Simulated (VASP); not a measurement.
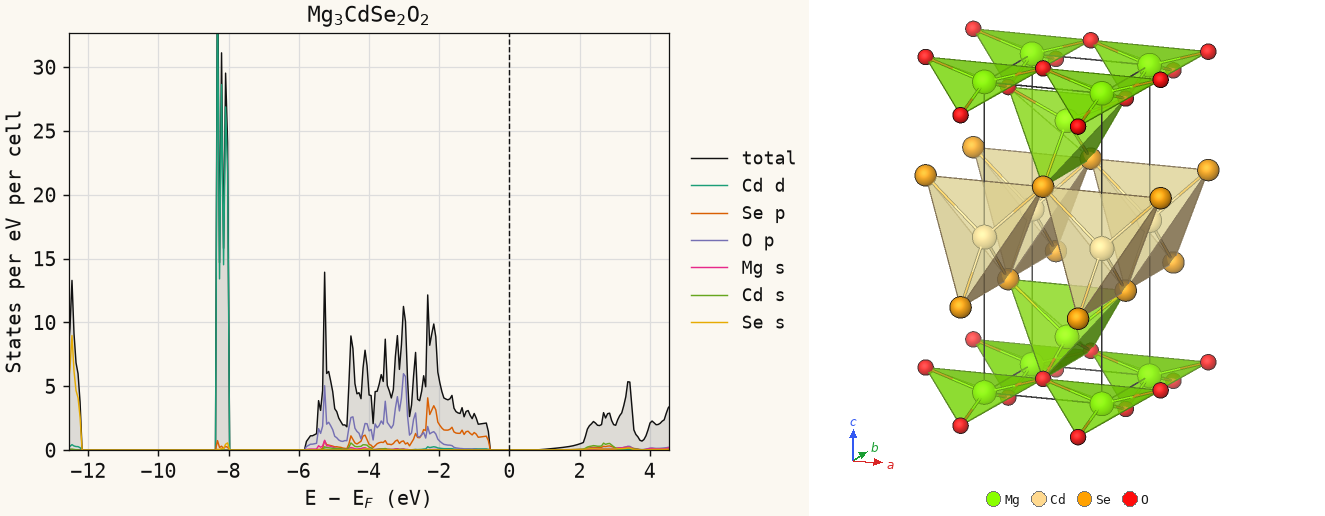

Density of states, beside the structure. Energies are counted from the Fermi level. The partial curves are projected inside the PAW spheres; the rest of the total lies in parts that aren't drawn and between the spheres.

System: Mg3CdSe2O2, space group P-4m2 (No. 115), 8 atoms in the cell.

```xyz
8
Lattice="3.8888 0.0000 0.0000 0.0000 3.8888 0.0000 0.0000 0.0000 9.8099" Properties=species:S:1:pos:R:3 pbc="T T T"
Mg    0.0000    0.0000    9.8099
Mg    1.9444    1.9444    8.3190
Mg    1.9444    1.9444    1.4909
Cd    0.0000    0.0000    4.9050
Se    1.9444    0.0000    6.6772
Se    0.0000    1.9444    3.1327
O     1.9444    0.0000    0.6069
O     0.0000    1.9444    9.2031
```

VASP; PBE, VASP PAW PBE potentials, release 64 (Mg, Cd, Se, O), no spin polarisation, no spin-orbit coupling, 6×6×4 k mesh in the self-consistent step, 520 eV cutoff, Gaussian smearing of 0.03 eV.

### Metal or insulator, going by the density of states?

There is a gap; over the k points computed it is 1.09 eV.

### Which states form the top of the valence band?

By projected weight, the top eV of the valence band is Se p (82 %).

The density of states was taken on a 9×9×6 mesh with the tetrahedron method. Spin-orbit coupling is left out, which matters for Se. LDA, GGA and most meta-GGA functionals understate gaps. The cell was built by a generator and needn't be a form met in nature.

Run time: the VASP run behind this (8 atoms in its input) took 81 s on 4 MPI ranks of Intel Xeon Platinum 8559C (Emerald Rapids). The command was `mpirun -np 4 vasp_std > vasp.out`. The host was shared with other jobs.
